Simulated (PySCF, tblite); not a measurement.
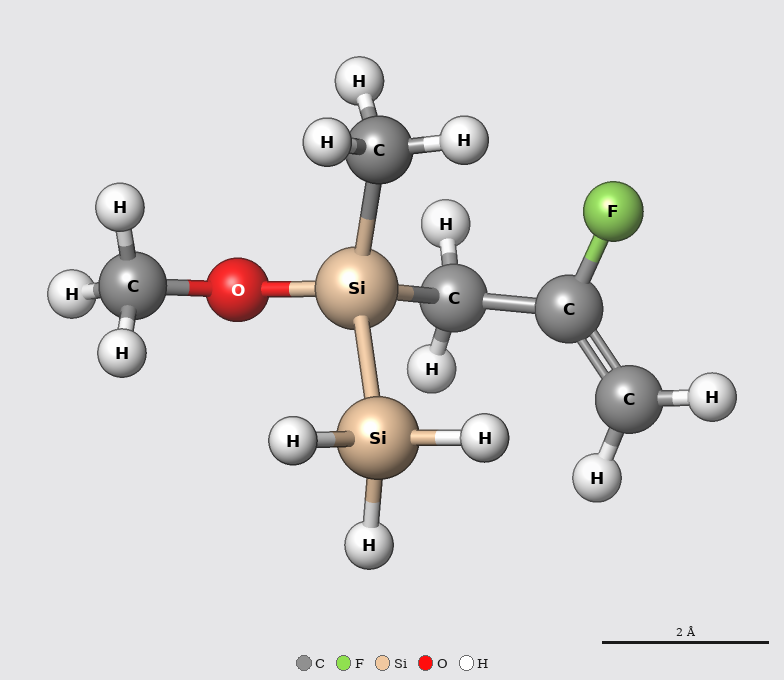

Multiple sticks mark multiple bonds (one Kekulé form).

The geometry was computed by an optimisation with GFN2-xTB. A GFN2-xTB frequency run at this geometry shows a minimum.

What does the picture show?

Formula C5H13FOSi2. As SMILES it reads `C=C(F)C[Si@](C)([SiH3])OC`. It has no ring. Among its groups: alkene, C–F bond, Si–H bond, Si–O bond. This geometry has C1 symmetry. Coordination: 2 C trigonal planar; 3 C tetrahedral; 2 Si tetrahedral; 1 O bent.

The parts below concern this one geometry. Atoms keep their numbers from picture to picture.

**Geometry**

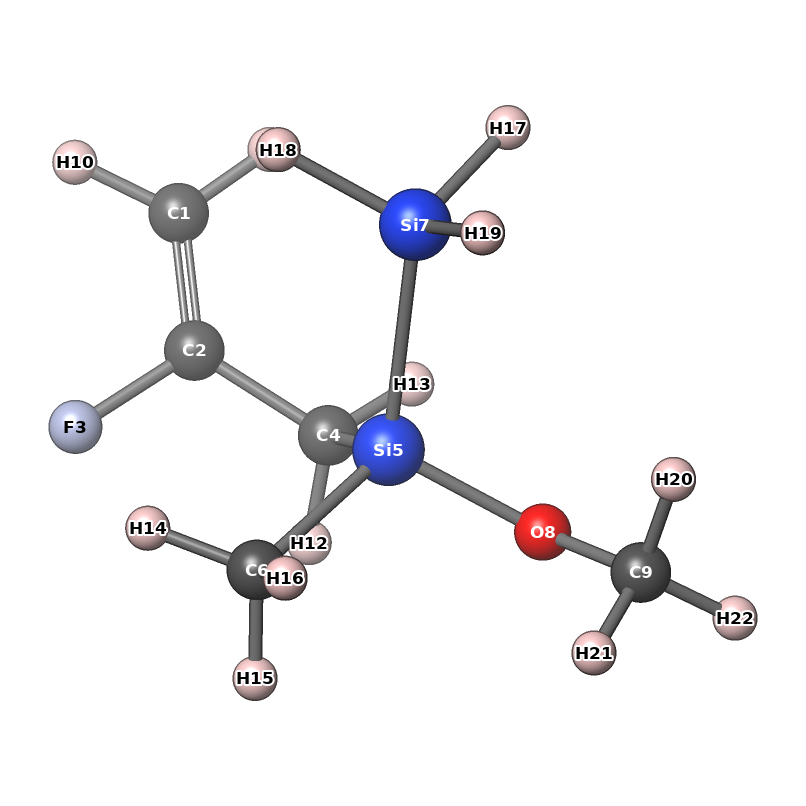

C4 lies behind Si5. The molecule seen a little off the Si5–C4 bond, Si5 in front. Depth is shown by fading: the farther an atom, the more it takes the colour of the background. A GFN2-xTB frequency run at this geometry shows a minimum.

> What is the torsion angle Si7–Si5–C4–C2? The sign is positive where the front bond must turn clockwise to cover the back bond.

−56°, synclinal (gauche). The bonds about Si5–C4 are staggered.

**Charges**

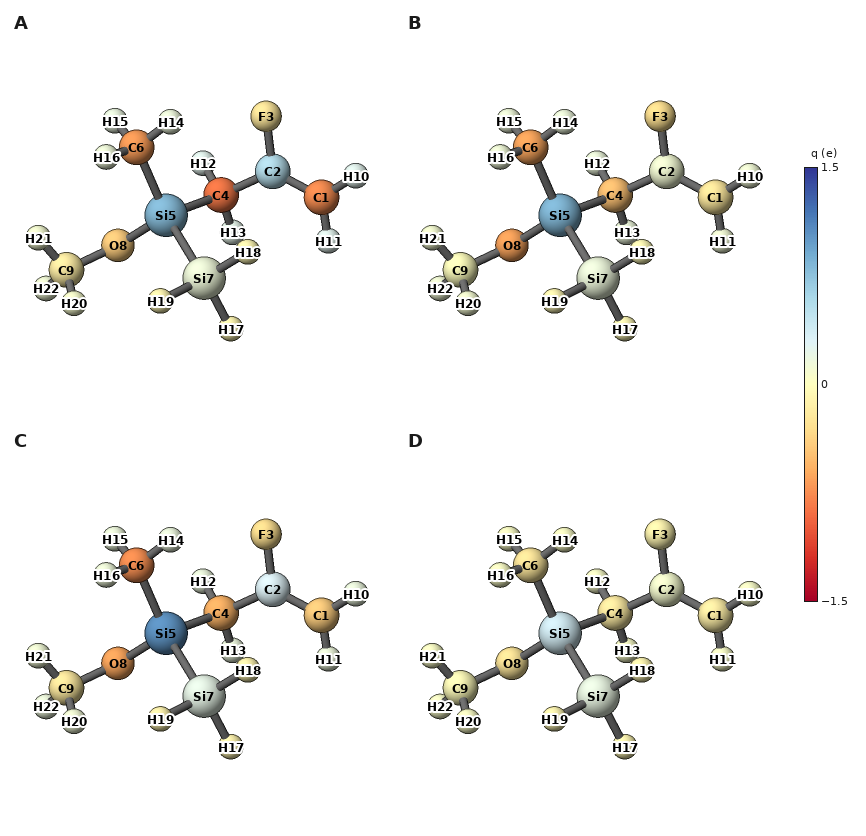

Atomic charges of one calculation by 4 schemes, on one colour scale. A GFN2-xTB frequency run at this geometry shows a minimum. Method: PBE0/pcSseg-1 (PySCF 2.14.0).

> The schemes are ESP-fitted, Hirshfeld, IAO, Mulliken. Which panel shows which?

A ESP-fitted, B Mulliken, C IAO, D Hirshfeld.

List the charges (e), one line for each set of equivalent atoms.

```
atom  ESP-fitted  Mulliken    IAO  Hirshfeld
  C1       −0.75     −0.21  −0.41      −0.15
  C2        0.53      0.11   0.30       0.09
  F3       −0.21     −0.29  −0.29      −0.08
  C4       −0.83     −0.48  −0.56      −0.17
 Si5        0.79      0.82   1.03       0.37
  C6       −0.67     −0.63  −0.73      −0.22
 Si7        0.14      0.16   0.22       0.19
  O8       −0.41     −0.64  −0.63      −0.23
  C9       −0.16     −0.01  −0.20      −0.04
 H10        0.25      0.13   0.17       0.05
 H11        0.26      0.13   0.16       0.05
 H12        0.26      0.16   0.17       0.05
 H13        0.23      0.16   0.17       0.05
 H14        0.16      0.16   0.17       0.04
 H15        0.19      0.15   0.16       0.05
 H16        0.15      0.14   0.15       0.04
 H17       −0.07     −0.06  −0.10      −0.08
 H18       −0.07     −0.05  −0.09      −0.07
 H19       −0.08     −0.07  −0.10      −0.08
 H20        0.08      0.10   0.13       0.04
 H21        0.10      0.10   0.13       0.04
 H22        0.12      0.12   0.15       0.05
```

**Electronic properties**

A GFN2-xTB frequency run at this geometry shows a minimum. Method: PBE0/pcSseg-1, gas phase (PySCF 2.14.0).

What does the calculation give?

- dipole moment: 1.88 D
- HOMO energy (Kohn–Sham orbital): −7.04 eV
- LUMO energy (Kohn–Sham orbital): 0.02 eV
- HOMO–LUMO gap: 7.06 eV

**NMR shielding**

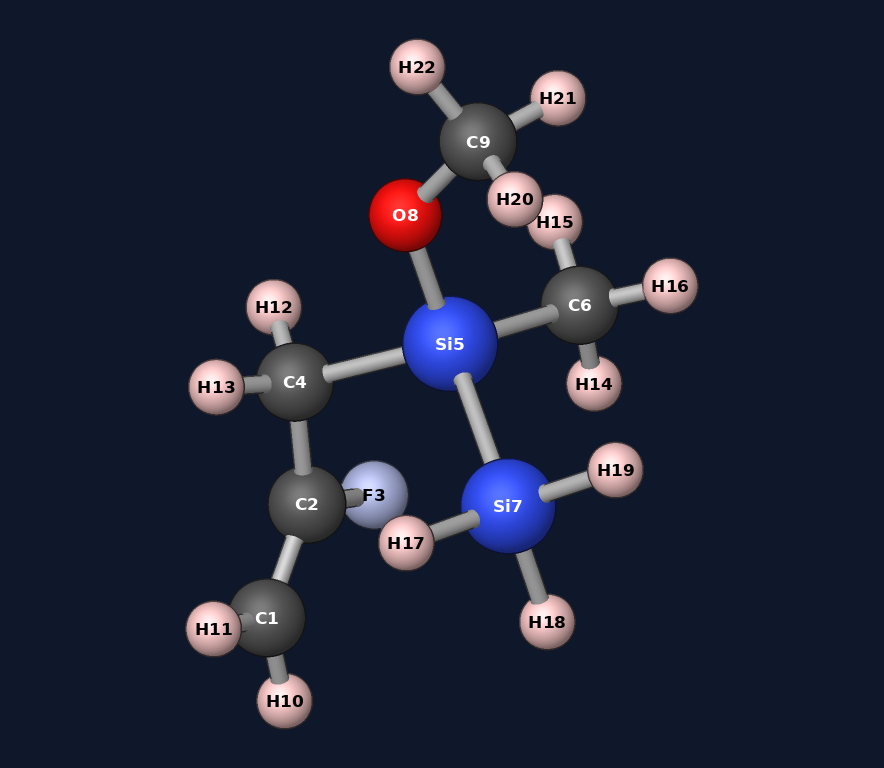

A GFN2-xTB frequency run at this geometry shows a minimum. Level of theory: GIAO PBE0/pcSseg-1 NMR shielding, non-relativistic, gas phase (PySCF 2.14.0). Principal shieldings σ11 ≤ σ22 ≤ σ33, span Ω = σ33 − σ11, skew κ = 3(σiso − σ22)/Ω.

Give the shielding tensors of the F atoms.

```json
{"atom": "F3", "σ11": "150.2", "σ22": "281.2", "σ33": "333.4", "σiso": "255.0", "Ω": "183.2", "κ": "−0.43"}
```

Shieldings and span in ppm.

**Quadrupole coupling**

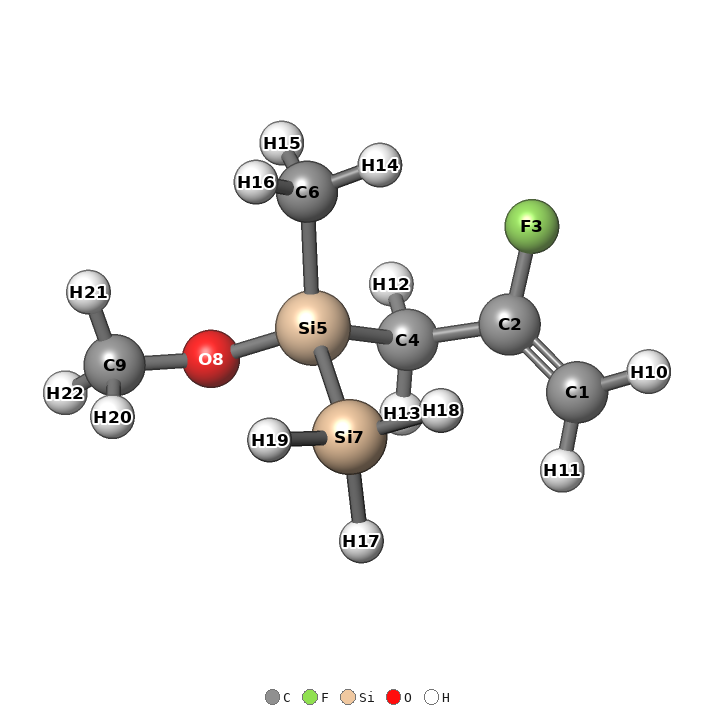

A GFN2-xTB frequency run at this geometry shows a minimum. Electric field gradients from the ground-state density, PBE0/pcSseg-1 (PySCF 2.14.0), non-relativistic apart from any core potentials.

Give the largest field-gradient component, the quadrupole coupling constant and the asymmetry for 17O at O8 (Q = −25.6 mb).

```tsv
atom	V_zz (a.u.)	e²qQ/h (MHz)	η
O8	1.715	−10.31	0.43
```

Mulliken values depend strongly on the basis set and can even reverse the polarity of a bond. The geometry is semi-empirical. Around Si such bond lengths and angles can be off by a tenth of an ångström or more and by several degrees, and values that hang on the shape move with them.

Wall-clock times with 22 atoms in the input: PBE0/pcSseg-1 NMR shielding in PySCF, 60 s, on one thread of Arm Neoverse V1. The times give a sense of scale. The hosts were shared, so the times are rough.
